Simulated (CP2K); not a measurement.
**CH3ClOSi (SMILES ClC1O[SiH2]1), step by step**

Aim: a geometry optimisation (MNDO), then vibrational wavenumbers of CH3ClOSi. 

Program for the calculation: CP2K 2026.2.

2 further runs of the same task are left out: 2 that didn't finish.

### Step 1. The molecule

CH3ClOSi has 7 atoms, charge 0, and is taken as a singlet. As SMILES, `ClC1O[SiH2]1`. All atoms were displaced at random from a relaxed shape. The run starts from this shape.

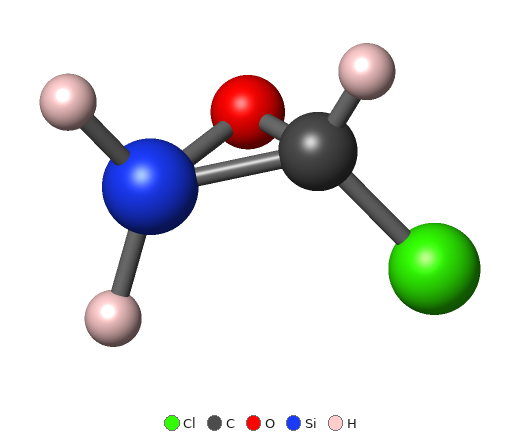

The structure, seen from a chosen angle (chlorine green, carbon dark grey, oxygen red, silicon blue, hydrogen pink).

### Step 2. A structure relaxation at MNDO (run 1)

The input, gas.inp:

```
&GLOBAL
  PROJECT_NAME gas
  RUN_TYPE GEO_OPT
  PRINT_LEVEL LOW
&END GLOBAL

&FORCE_EVAL
  METHOD Quickstep
  &DFT
    CHARGE 0
    MULTIPLICITY 1
    &QS
      METHOD MNDO
      EPS_DEFAULT 1.0E-10
      &SE
        &COULOMB
          CUTOFF [angstrom] 50
          RC_RANGE [angstrom] 0
        &END COULOMB
        &EXCHANGE
          CUTOFF [angstrom] 50
          RC_RANGE [angstrom] 0
        &END EXCHANGE
      &END SE
    &END QS
    &POISSON
      PERIODIC NONE
      POISSON_SOLVER ANALYTIC
    &END POISSON
    &SCF
      SCF_GUESS ATOMIC
      EPS_SCF 1.0E-07
      MAX_SCF 80
      ADDED_MOS 2
      &DIAGONALIZATION
        ALGORITHM STANDARD
      &END DIAGONALIZATION
      &MIXING
        METHOD DIRECT_P_MIXING
        ALPHA 0.4
      &END MIXING
    &END SCF
    &PRINT
      &MOMENTS
        PERIODIC F
        REFERENCE COM
        MAX_MOMENT 1
      &END MOMENTS
      &MULLIKEN OFF
      &END MULLIKEN
      &HIRSHFELD OFF
      &END HIRSHFELD
    &END PRINT
  &END DFT
  &SUBSYS
    &CELL
      ABC [angstrom] 13.1 13.6 12.3
      PERIODIC NONE
    &END CELL
    &COORD
      SCALED T
      Cl   0.45554710   0.36908577   0.59267220
      C    0.53980809   0.44885864   0.51703447
      O    0.51982061   0.44399812   0.40732780
      Si   0.49175092   0.55655423   0.44842154
      H    0.61911504   0.42854438   0.53519057
      H    0.38088496   0.57895915   0.46152699
      H    0.56821901   0.63091423   0.41917504
    &END COORD
  &END SUBSYS
&END FORCE_EVAL

&MOTION
  &GEO_OPT
    OPTIMIZER LBFGS
    MAX_ITER 100
    MAX_FORCE 1.0E-04
    RMS_FORCE 6.7E-05
  &END GEO_OPT
  &PRINT
    &TRAJECTORY
      &EACH
        GEO_OPT 1
      &END EACH
    &END TRAJECTORY
    &FORCES ON
      &EACH
        GEO_OPT 1
      &END EACH
    &END FORCES
    &RESTART OFF
    &END RESTART
    &RESTART_HISTORY OFF
    &END RESTART_HISTORY
  &END PRINT
&END MOTION
```

On the command line:

```sh
OMP_NUM_THREADS=1 cp2k.psmp -i gas.inp -o gas.out
```

Log:

```text
CP2K| version string:                                       CP2K version 2026.2
[...]
 GLOBAL| Method name                                                        CP2K
[...]
 GLOBAL| Run type                                                        GEO_OPT
[...]
                             - Atoms:                                          7
[...]
                             - Spherical basis functions:                     19
[...]
 Number of electrons:                                                         24
[...]
     1 P_Mix/Diag. 0.40E+00    0.0     0.74313411       -29.7660668924 -2.98E+01
[...]
  *** SCF run converged in    17 steps ***
[...]
 ENERGY| Total FORCE_EVAL ( QS ) energy [hartree]            -34.343997014564998
[...]
 OPT| Step number                                                              1
[...]
 OPT| Total energy [hartree]                                      -34.3494551507
[...]
 OPT| Step number                                                             22
[...]
 OPT| Total energy [hartree]                                      -34.3566300050
[...]
 OPT| Step number                                                             23
[...]
 OPT| Total energy [hartree]                                      -34.3566301278
[...]
 ***                    GEOMETRY OPTIMIZATION COMPLETED                      ***
[...]
    10 DIIS/Diag.  0.83E-07    0.0     0.00000004       -34.3566301278  4.26E-14
  *** SCF run converged in    10 steps ***
  Core-core repulsion energy [eV]:                           1380.24514080654535
  Core Hamiltonian energy [eV]:                             -1525.57715795222498
  Two-electron integral energy [eV]:                        -1579.11886655821513
  Electronic energy [eV]:                                   -2315.13659123133266
  Total energy [eV]:                                         -934.89145042478719
  Atomic reference energy [eV]:                               932.77367197472859
  Heat of formation [kcal/mol]:                               -48.83713511429958
[...]
 SE_DIPOLE| Moment [Debye]         -0.44516966      -4.31534454       0.24065389
 SE_DIPOLE| Derivative [a.u.]       0.00000000       0.00000000       0.00000000
 ENERGY| Total FORCE_EVAL ( QS ) energy [hartree]            -34.356630127781429
[...]
```

It took 2 s on 1 thread of AMD EPYC 7R43 (Zen 3), shared host; peak memory 0.18 GiB.

The path in brief:

```tsv
step	energy from the first frame kept (eV)	largest force (eV/Å)
1	0.0000	1.9508
2	-0.0839	1.1244
3	-0.1619	0.5824
4	-0.1766	0.2769
5	-0.1828	0.2053
6	-0.1887	0.2043
7	-0.1926	0.2827
8	-0.1939	0.1855
9	-0.1945	0.1193
10	-0.1946	0.0380
11	-0.1947	0.0324
12	-0.1949	0.0438
13	-0.1950	0.0457
14	-0.1951	0.0515
15	-0.1952	0.0118
16	-0.1952	0.0114
17	-0.1952	0.0120
18	-0.1952	0.0253
19	-0.1952	0.0162
20	-0.1952	0.0072
21	-0.1952	0.0063
22	-0.1952	0.0174
23	-0.1952	0.0020
24	-0.1952	0.0020
```

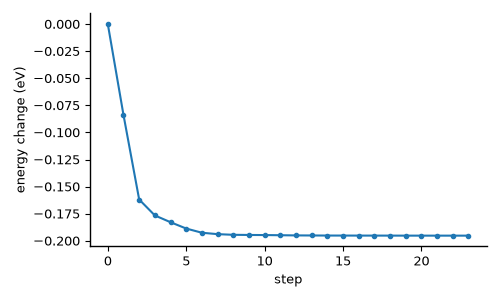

Energy along the run.

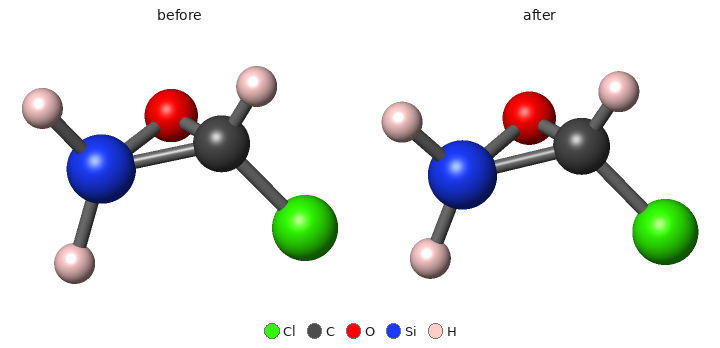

Before and after, at one scale.

After the run. Bond lengths: Cl1–C2 1.802 Å, C2–O3 1.388 Å, C2–Si4 1.796 Å, O3–Si4 1.693 Å, C2–H5 1.103 Å, Si4–H6 1.369 Å, Si4–H7 1.371 Å. Some angles: Cl1–C2–O3 114.6°, Cl1–C2–Si4 120.2°, O3–C2–Si4 62.7°, C2–O3–Si4 70.5°, C2–Si4–O3 46.8°, Cl1–C2–H5 105.8°, O3–C2–H5 115.4°, Si4–C2–H5 130.3°, C2–Si4–H6 122.8°, C2–Si4–H7 120.3°.

### Step 3. Vibrational wavenumbers at MNDO (run 2)

The input, molecule.xyz:

```xyz
7

Cl     5.993429     5.039310     7.328772
C      7.073801     6.073068     6.323681
O      6.807394     6.033564     4.962098
Si     6.439889     7.571970     5.564851
H      8.103318     5.799675     6.611881
H      5.118270     7.924300     5.610397
H      7.298309     8.572150     5.188907
```

The input, job.py:

```python
import numpy as np
from ase.io import read
from ase.calculators.cp2k import CP2K
from ase.vibrations import Vibrations
from ase.thermochemistry import IdealGasThermo

atoms = read("molecule.xyz")
atoms.set_cell([13.0, 13.5, 12.4])
atoms.center()
template = """
&FORCE_EVAL
   METHOD QUICKSTEP
   &DFT
      CHARGE 0
      MULTIPLICITY 1
      &QS
         METHOD MNDO
         EPS_DEFAULT 1.0E-10
         &SE
            &COULOMB
               CUTOFF [angstrom] 50
               RC_RANGE [angstrom] 0
            &END COULOMB
            &EXCHANGE
               CUTOFF [angstrom] 50
               RC_RANGE [angstrom] 0
            &END EXCHANGE
         &END SE
      &END QS
      # isolated system
      &POISSON
         PERIODIC NONE
         POISSON_SOLVER ANALYTIC
      &END POISSON
      # self-consistent field
      &SCF
         SCF_GUESS ATOMIC
         EPS_SCF 1.0E-08
         MAX_SCF 80
         ADDED_MOS 2
         &DIAGONALIZATION
            ALGORITHM STANDARD
         &END DIAGONALIZATION
         &MIXING
            METHOD DIRECT_P_MIXING
            ALPHA 0.4
         &END MIXING
      &END SCF
      # extra output
      &PRINT
         &MOMENTS
            PERIODIC F
            REFERENCE COM
            MAX_MOMENT 1
         &END MOMENTS
         &MULLIKEN OFF
         &END MULLIKEN
         &HIRSHFELD OFF
         &END HIRSHFELD
      &END PRINT
   &END DFT
   # atoms, cell and kinds
   &SUBSYS
   &END SUBSYS
&END FORCE_EVAL
"""
cp2k = CP2K(command="cp2k.psmp -s", label="gas", inp=template, basis_set=None, basis_set_file=None, potential_file=None, pseudo_potential=None, xc=None, cutoff=None, max_scf=None, charge=None, uks=False,
            force_eval_method=None, print_level="LOW", poisson_solver=None, stress_tensor=False)
atoms.calc = cp2k
energy = atoms.get_potential_energy()
print(f"energy {energy:.6f} eV")
vib = Vibrations(atoms, delta=0.02)
vib.run()
vib.summary()
modes = vib.get_energies()[-15:]
thermo = IdealGasThermo(vib_energies=modes, potentialenergy=energy, atoms=atoms, geometry="nonlinear", symmetrynumber=1, spin=0, ignore_imag_modes=True)
thermo.get_gibbs_energy(temperature=298.15, pressure=101325.0)
```

On the command line:

```sh
OMP_NUM_THREADS=1 python job.py
```

Log:

```text
energy -934.891450 eV
---------------------
  #    meV     cm^-1
---------------------
  0    0.8i      6.7i
  1    0.7i      5.4i
  2    0.0i      0.3i
  3    0.0i      0.0i
  4    0.0       0.1
  5    0.5       4.2
  6   24.5     197.5
  7   46.6     376.1
  8   62.6     505.2
  9   79.7     642.4
 10   87.5     705.4
 11   94.5     761.8
 12  106.6     860.1
 13  113.2     912.7
 14  117.8     950.2
 15  137.6    1109.6
 16  161.5    1302.7
 17  185.3    1494.5
 18  296.3    2390.0
 19  297.3    2397.9
 20  409.8    3305.3
---------------------
Zero-point energy: 1.111 eV
Enthalpy components at T = 298.15 K:
===============================
Enthalpy components at T = 298.15 K:
===============================
E_pot               -934.891 eV
E_ZPE                  1.110 eV
Cv_trans (0->T)        0.039 eV
Cv_rot (0->T)          0.039 eV
Cv_vib (0->T)          0.045 eV
-------------------------------
U                   -933.659 eV
===============================
(C_v -> C_p)           0.026 eV
-------------------------------
H                   -933.633 eV
===============================

Entropy components at T = 298.15 K and P = 101325.0 Pa:
=================================================
{"":15s}{"S":13s}     {"T*S:13s}
S_trans (1 bar)    0.0017163 eV/K        0.512 eV
S_rot              0.0011133 eV/K        0.332 eV
S_elec             0.0000000 eV/K        0.000 eV
S_vib              0.0002293 eV/K        0.068 eV
S (1 bar -> P)    -0.0000011 eV/K       -0.000 eV
-------------------------------------------------
S                  0.0030578 eV/K        0.912 eV
=================================================

Free energy components at T = 298.15 K and P = 101325.0 Pa:
=======================
    H       -933.633 eV
 -T*S         -0.912 eV
-----------------------
    G       -934.545 eV
=======================
```

gas.out:

```text
CP2K| version string:                                       CP2K version 2026.2
 CP2K| Input file name                                                   gas.inp

[... 84 lines left out ...]
  Step     Update method      Time    Convergence         Total energy    Change
[... 55 lines left out ...]
  Step     Update method      Time    Convergence         Total energy    Change
[... 61 lines left out ...]
  Step     Update method      Time    Convergence         Total energy    Change
[... 59 lines left out ...]
  Step     Update method      Time    Convergence         Total energy    Change
[... 61 lines left out ...]
  Step     Update method      Time    Convergence         Total energy    Change
[... 60 lines left out ...]
  Step     Update method      Time    Convergence         Total energy    Change
[... 61 lines left out ...]
  Step     Update method      Time    Convergence         Total energy    Change
[... 17 lines left out ...]
    17
```

Wall time 5.4 s (1 thread of AMD EPYC 7R43 (Zen 3), shared host); peak memory 0.18 GiB.

### Step 4. Summary of results

| quantity | value |
| --- | --- |
| run 1, MNDO: total energy at the end | -34.35663 Eh |
| run 1, MNDO: dipole moment | 4.34 D |
| run 1, MNDO: heat of formation | -48.8 kcal/mol |
| run 2, MNDO: lowest harmonic wavenumber | 198 cm⁻¹ |
| run 2, MNDO: highest harmonic wavenumber | 3305 cm⁻¹ |
| run 2, MNDO: zero-point energy | 107.1 kJ/mol |
| run 2, MNDO: ideal-gas entropy at 298.15 K (symmetry number 1 as used) | 70.5 cal/(mol K) |

**Reading.** The optimisation (run 1, MNDO) took 23 steps. All 15 modes (run 2, MNDO) are real, so the shape is a minimum at this level.
